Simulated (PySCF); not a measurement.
CH7GeN: geometry relaxation

- system: CH7GeN, SMILES [CH3][GeH2][NH2]
- method: PBE0-D3(BJ)/def2-SVPD geometry optimisation, gas phase (PySCF 2.14.0)

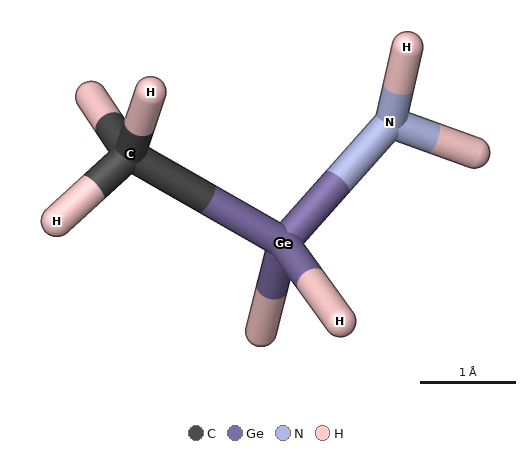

**Figure 1.** The input geometry (stick view, seen at a tilt). Sticks mark near contacts. Bond lengths as drawn: C–Ge 1.96 Å, C–H 1.09 Å, Ge–H 1.50 to 1.52 Å, Ge–N 1.82 Å and H–N 1.01 Å.

### The input
```
{"job": {"xc": "PBE0", "basis": "def2-SVPD", "d3": "d3bj", "grid": 2, "kind": "geom"}, "charge": 0, "multiplicity": 1}
C     -0.452469     0.897397    -1.071590
Ge    -0.463629    -0.427862     0.374286
N      1.269702    -0.789604     0.778515
H     -1.455304     1.094012    -1.439592
H      0.152248     0.540131    -1.900726
H     -0.031560     1.839004    -0.726508
H     -1.278988     0.066355     1.557271
H     -1.040945    -1.753907    -0.031267
H      1.439301    -1.474564     1.500928
H      1.861644     0.009038     0.958684
```

The first line tells a small driver script what to run in PySCF; the rest is the geometry in Å.

Run on 1 CPU thread, shared host.

Run as:
```bash
OMP_NUM_THREADS=1 python <driver script> task.json out
```

### Log
```
step   0  E = -2173.38362565  max force = 0.011946
step   1  E = -2173.38534782  max force = 0.004637
step   2  E = -2173.38549098  max force = 0.000597
step   3  E = -2173.38549663  max force = 0.000259
optimisation converged
```

### Trajectory as extended XYZ (Å, eV, eV/Å), 4 frames, from step=0 to step=3
```
10
Properties=species:S:1:pos:R:3:forces:R:3 step=0 energy=-59140.78081
C    -0.4525    0.8974   -1.0716    0.0052  -0.4135   0.4364
Ge   -0.4636   -0.4279    0.3743   -0.0996   0.5490  -0.4991
N     1.2697   -0.7896    0.7785    0.6143  -0.0244   0.0720
H    -1.4553    1.0940   -1.4396   -0.4244   0.0490  -0.0980
H     0.1522    0.5401   -1.9007    0.2453  -0.1845  -0.2945
H    -0.0316    1.8390   -0.7265    0.1613   0.3380   0.1772
H    -1.2790    0.0664    1.5573   -0.2772   0.2874   0.4099
H    -1.0410   -1.7539   -0.0313   -0.3324  -0.5932  -0.2985
H     1.4393   -1.4746    1.5009   -0.0043  -0.1594   0.0824
H     1.8616    0.0090    0.9587    0.1119   0.1514   0.0123
10
Properties=species:S:1:pos:R:3:forces:R:3 step=1 energy=-59140.82767
C    -0.4609    0.8692   -1.0784    0.0139   0.0628  -0.0592
Ge   -0.4623   -0.4258    0.3714   -0.0108  -0.1116   0.1289
N     1.3134   -0.7660    0.7918   -0.2384   0.0103  -0.0679
H    -1.4814    1.0632   -1.4389    0.0186  -0.0205   0.0312
H     0.1431    0.4974   -1.9184   -0.0134  -0.0082   0.0309
H    -0.0325    1.8254   -0.7424   -0.0089  -0.0321   0.0025
H    -1.2934    0.1262    1.5754    0.1161  -0.0700  -0.1543
H    -1.0777   -1.7827   -0.0621    0.0999   0.1593   0.0650
H     1.4658   -1.4808    1.4946    0.0190   0.0111  -0.0005
H     1.8601    0.0528    1.0365    0.0040  -0.0010   0.0236
10
Properties=species:S:1:pos:R:3:forces:R:3 step=2 energy=-59140.83157
C    -0.4598    0.8700   -1.0784    0.0046   0.0221  -0.0233
Ge   -0.4614   -0.4247    0.3714    0.0000  -0.0110   0.0040
N     1.3051   -0.7661    0.7895   -0.0307   0.0110  -0.0029
H    -1.4813    1.0616   -1.4349   -0.0014  -0.0027   0.0070
H     0.1427    0.4954   -1.9171   -0.0032  -0.0058   0.0047
H    -0.0309    1.8248   -0.7421    0.0002  -0.0052   0.0027
H    -1.2832    0.1222    1.5670   -0.0014   0.0105   0.0013
H    -1.0672   -1.7743   -0.0554    0.0029  -0.0087  -0.0031
H     1.4590   -1.4820    1.4908    0.0164  -0.0022  -0.0037
H     1.8514    0.0517    1.0387    0.0125  -0.0079   0.0133
10
Properties=species:S:1:pos:R:3:forces:R:3 step=3 energy=-59140.83172
C    -0.4598    0.8708   -1.0792    0.0023   0.0046  -0.0073
Ge   -0.4619   -0.4241    0.3714    0.0029  -0.0042  -0.0012
N     1.3040   -0.7659    0.7907   -0.0111   0.0133   0.0054
H    -1.4816    1.0622   -1.4345   -0.0015  -0.0002   0.0036
H     0.1421    0.4947   -1.9176   -0.0019  -0.0029   0.0003
H    -0.0303    1.8252   -0.7429    0.0018  -0.0019   0.0014
H    -1.2842    0.1244    1.5661   -0.0025   0.0075   0.0013
H    -1.0663   -1.7742   -0.0558    0.0015  -0.0050  -0.0010
H     1.4603   -1.4845    1.4887    0.0051  -0.0057  -0.0080
H     1.8522    0.0500    1.0425    0.0034  -0.0056   0.0055
```

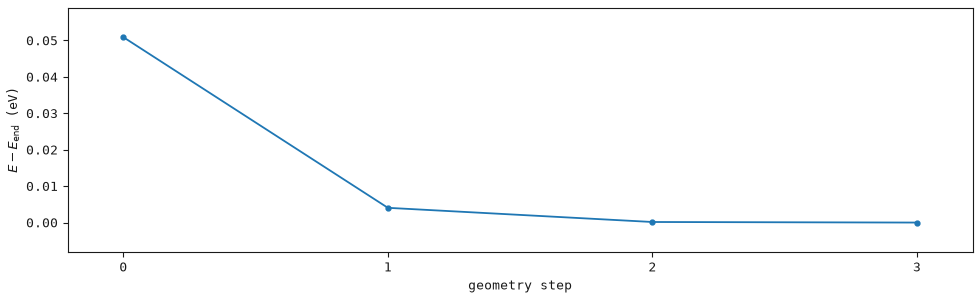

**Figure 2.** Progress of the relaxation, step by step (steps are counted from 0).

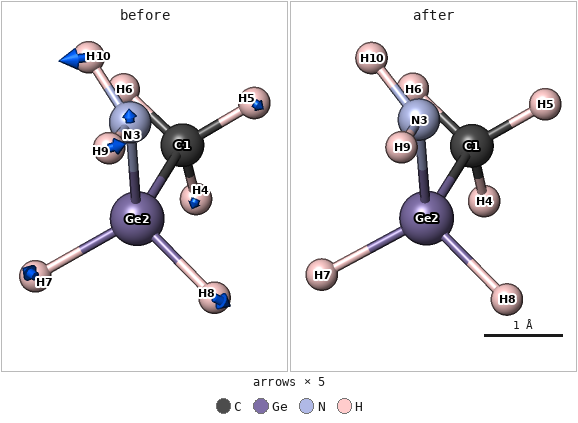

**Figure 3.** Before (left) and after (right) the relaxation, at one scale (ball-and-stick view, seen at an oblique angle). The blue arrows give the displacements, magnified 5 times. H10 moves most after the best rigid fit: 0.081 Å. Largest moves by element: H 0.081 Å, N 0.037 Å, C 0.012 Å, Ge 0.011 Å. Among the contacts that change: Ge2–H8 1.502 → 1.540 Å, Ge2–H7 1.519 → 1.551 Å, Ge2–N3 1.816 → 1.847 Å, C1–Ge2 1.961 → 1.945 Å. After 3 geometry steps the energy has fallen by 0.051 eV. Largest force component: 0.61 eV/Å at the start, 0.013 eV/Å at the end. (Atoms are counted from 1 in the order of the input.)

### Summary

| quantity | value |
| --- | --- |
| outcome | converged |
| total energy | −2173.385497 hartree |
| dipole moment | 0.83 D |
| point group | C1 |
| wall time | 46 s |
| peak memory | 0.6 GiB |

Hardware: one thread of Arm Neoverse N1. The machine was shared with other jobs.
